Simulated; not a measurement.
A series of calculations on WHClF5

**1. Relaxation**

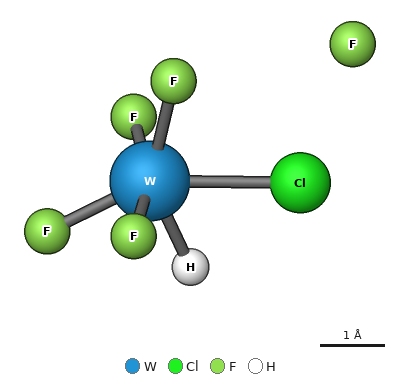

WHClF5 (multiplicity 2), before the relaxation. Style: ball-and-stick. Shown from a free direction.

The run was meant to prepare an end point of a later path (reaction) calculation, from a guessed geometry; whether the relaxed structure still is that end point isn't judged here.

These are results of an electronic-structure code, UKS PBE/def2-SVP, not measurements.

Input file:
```yaml
crystal:
  periodic: [false, false, false]
  atoms:
    - { symbol: W, position_ang: [0.0, 0.031591, 0.042783] }
    - { symbol: Cl, position_ang: [0.0, -1.016811, 2.179041] }
    - { symbol: F, position_ang: [1.831076, 0.215969, -0.153675] }
    - { symbol: F, position_ang: [0.0, 1.536325, 1.169831] }
    - { symbol: F, position_ang: [-1.831076, 0.215969, -0.153675] }
    - { symbol: H, position_ang: [0.0, -1.678427, -0.054967] }
    - { symbol: F, position_ang: [0.0, -0.115635, -1.820853] }
    - { symbol: F, position_ang: [0.0, 0.94102, 4.021514] }
magnetization:
  spin_polarized: true
  initial_magnetization: 1
basis:
  gaussian: { orbitals: def2-SVP }
hamiltonian:
  xc: pbe
relax:
  f_tol: 0.03
  max_steps: 50
```

Command:
```bash
dft run input.yaml --threads 4 --pin off --max-ram 5120MiB --backend cpu --events-out ev --progress --plain --runs-dir out
```

### Predict the outcome.

F8 moves most after the best rigid fit: 0.36 Å. Largest moves by element: F 0.36 Å, Cl 0.19 Å, H 0.12 Å, W 0.04 Å. Some distances before and after: Cl2–F8 2.688 → 2.159 Å, W1–Cl2 2.380 → 2.356 Å. Among the angles between lasting bonds that change: F3–W1–F5 163.3° → 166.2°, F4–W1–F7 131.4° → 129.0°. After 5 accepted moves (6 points after the start) the energy has fallen by 5.47 kcal/mol. Largest force component: 0.52 eV/Å at the start, 0.019 eV/Å at the end. The line search rejected the trial step at point 3 of the run, counted from 0.

Final geometry:

```xyz
8

W     0.0000    0.0694    0.0658
Cl    0.0000   -0.8336    2.2418
F     1.8404    0.1924   -0.1190
F     0.0000    1.6559    1.0741
F    -1.8404    0.1924   -0.1190
H     0.0000   -1.6470    0.0616
F     0.0000   -0.1449   -1.7900
F     0.0000    0.6454    3.8146
```

After the run, drawn alike:

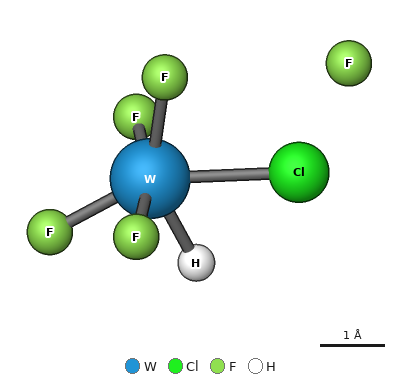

Limits of the set-up: the start holds two separate molecules, 2.7 Å apart at their closest, whose relative position is a soft coordinate and is computed without a dispersion correction.

**2. Relaxation**

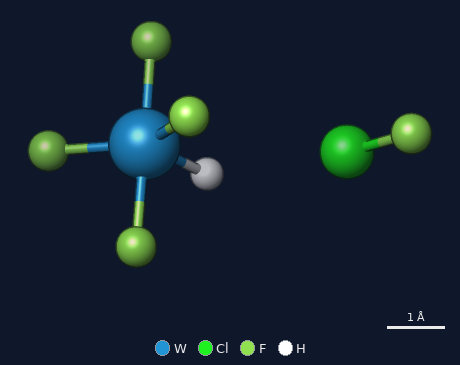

WHClF5 (multiplicity 2), before the relaxation. The picture is a ball-and-stick view, seen at a tilt.

The run was meant to prepare an end point of a later path (reaction) calculation, from a guessed geometry; whether the relaxed structure still is that end point isn't judged here.

Computed with UKS PBE/def2-SVP.

Input
```yaml
crystal:
  periodic: [false, false, false]
  atoms:
    - { symbol: W, position_ang: [-0.013606, 0.155312, -0.390062] }
    - { symbol: Cl, position_ang: [0.075571, -0.699873, 3.09518] }
    - { symbol: F, position_ang: [1.896707, 0.143642, -0.307698] }
    - { symbol: F, position_ang: [-0.065172, 1.720658, 0.575591] }
    - { symbol: F, position_ang: [-1.922491, 0.146509, -0.499719] }
    - { symbol: H, position_ang: [-0.097997, -1.240476, 0.562594] }
    - { symbol: F, position_ang: [0.081488, -0.378868, -2.148154] }
    - { symbol: F, position_ang: [0.0455, 0.283097, 4.342267] }
magnetization:
  spin_polarized: true
  initial_magnetization: 1
basis:
  gaussian: { orbitals: def2-SVP }
hamiltonian:
  xc: pbe
relax:
  f_tol: 0.03
  max_steps: 50
```

Run as
```bash
dft run input.yaml --threads 4 --pin off --max-ram 5120MiB --backend cpu --events-out ev --progress --plain --runs-dir out
```

What does the optimiser find from here?

Answer. Over 17 geometry steps the energy falls by 100.0 kJ/mol. Largest force component: 2.1 eV/Å at the start, 0.03 eV/Å at the end. F8 moves most after the best rigid fit: 1.45 Å. By element the largest moves are F 1.45 Å, H 0.86 Å, Cl 0.81 Å, W 0.59 Å. Some distances before and after: W1–Cl2 3.590 → 2.337 Å, Cl2–F8 1.588 → 2.174 Å, W1–F3 1.912 → 1.864 Å, W1–F5 1.912 → 1.870 Å. New bonds form, among them: W1–Cl2 (3.59 → 2.34 Å). Bonds break, among them: Cl2–F8 (1.59 → 2.17 Å). Bond angles that change, for instance: F3–W1–H6 91.2° → 127.3°, F3–W1–F5 179.0° → 144.2°, H6–W1–F7 107.5° → 80.6°.

History of the run:

```json
{"step": "0", "E − E(0), kJ/mol": "0.00", "largest force component, eV/Å": "2.1015"}
{"step": "1", "E − E(0), kJ/mol": "-9.46", "largest force component, eV/Å": "0.8771"}
{"step": "2", "E − E(0), kJ/mol": "-11.04", "largest force component, eV/Å": "0.2865"}
{"step": "3", "E − E(0), kJ/mol": "-17.27", "largest force component, eV/Å": "0.5371"}
{"step": "4", "E − E(0), kJ/mol": "-25.29", "largest force component, eV/Å": "0.7665"}
{"step": "5", "E − E(0), kJ/mol": "-34.42", "largest force component, eV/Å": "0.8103"}
{"step": "6", "E − E(0), kJ/mol": "-43.91", "largest force component, eV/Å": "0.6038"}
{"step": "7", "E − E(0), kJ/mol": "-53.71", "largest force component, eV/Å": "0.6363"}
{"step": "8", "E − E(0), kJ/mol": "-69.73", "largest force component, eV/Å": "0.7921"}
{"step": "9", "E − E(0), kJ/mol": "-81.75", "largest force component, eV/Å": "0.4638"}
{"step": "10", "E − E(0), kJ/mol": "-86.86", "largest force component, eV/Å": "0.3228"}
{"step": "11", "E − E(0), kJ/mol": "-91.19", "largest force component, eV/Å": "0.4029"}
{"step": "12", "E − E(0), kJ/mol": "-94.07", "largest force component, eV/Å": "0.2036"}
{"step": "13", "E − E(0), kJ/mol": "-96.06", "largest force component, eV/Å": "0.2811"}
{"step": "14", "E − E(0), kJ/mol": "-97.78", "largest force component, eV/Å": "0.2618"}
{"step": "15", "E − E(0), kJ/mol": "-99.16", "largest force component, eV/Å": "0.2318"}
{"step": "16", "E − E(0), kJ/mol": "-99.40", "largest force component, eV/Å": "0.1633"}
{"step": "17", "E − E(0), kJ/mol": "-99.99", "largest force component, eV/Å": "0.0299"}
```

The structure at the end:

```xyz
8

W    -0.1060    0.0423    0.1852
Cl   -0.0358   -0.9056    2.3207
F     1.7018    0.4271    0.4257
F    -0.6774    1.6033    1.0290
F    -1.6073    0.4047   -0.8685
H    -0.8468   -1.4881    0.2155
F     0.5500   -0.6464   -1.4242
F     1.0215    0.6926    3.3464
```

After the run, drawn alike:

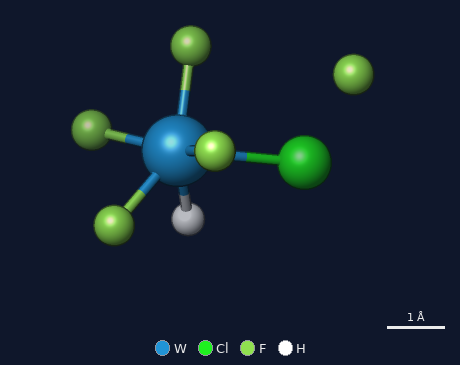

Limits of the set-up: the start holds two separate molecules, 2.6 Å apart at their closest, whose relative position is a soft coordinate and is computed without a dispersion correction.

**3. Path**

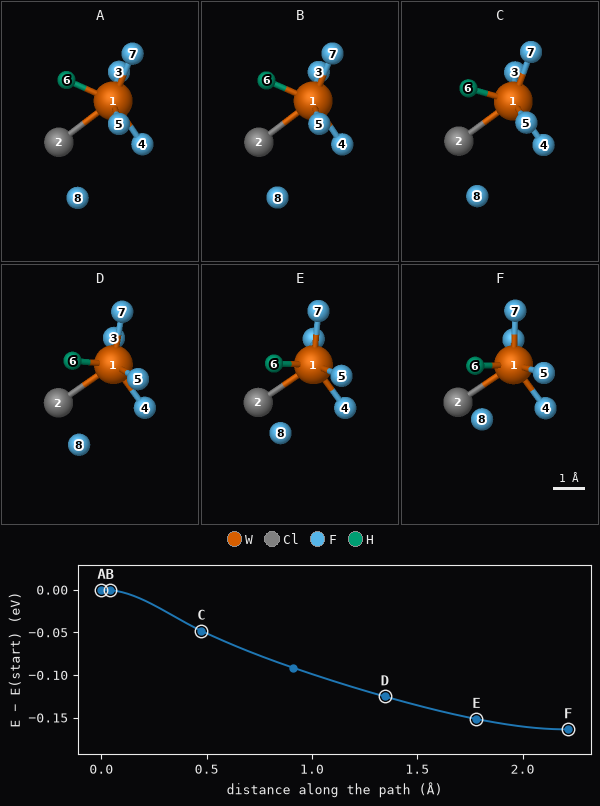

NEB run on WHClF5 (multiplicity 2). Images are numbered from 0 (start) to 6 (end). Frames A to F are images 0, 1, 2, 4, 5, 6. Style: ball-and-stick. Shown from a free direction.

The calculation used UKS PBE/def2-SVP. Set-up: 5 movable images; climbing image; force threshold 0.05 eV/Å; iteration limit 60; starting path through a guess of the saddle point.

Q: Read off the barrier and say what moves.

A: No barrier shows: the energy is highest at the start, and the end lies 0.164 eV below the start. No bond forms or breaks between the ends. The band converged in 23 iterations. The largest component of the band force went from 5.4 to 0.021 eV/Å.

Wall-clock times with 8 atoms in the input: PBE/def2-SVP relaxation (2 runs), 70 to 77 s each; PBE/def2-SVP path search, 5.9 min. They ran on 4 threads of Arm Neoverse V1. Each time covers all that its run computed. The hosts were shared, and the program was a development build.
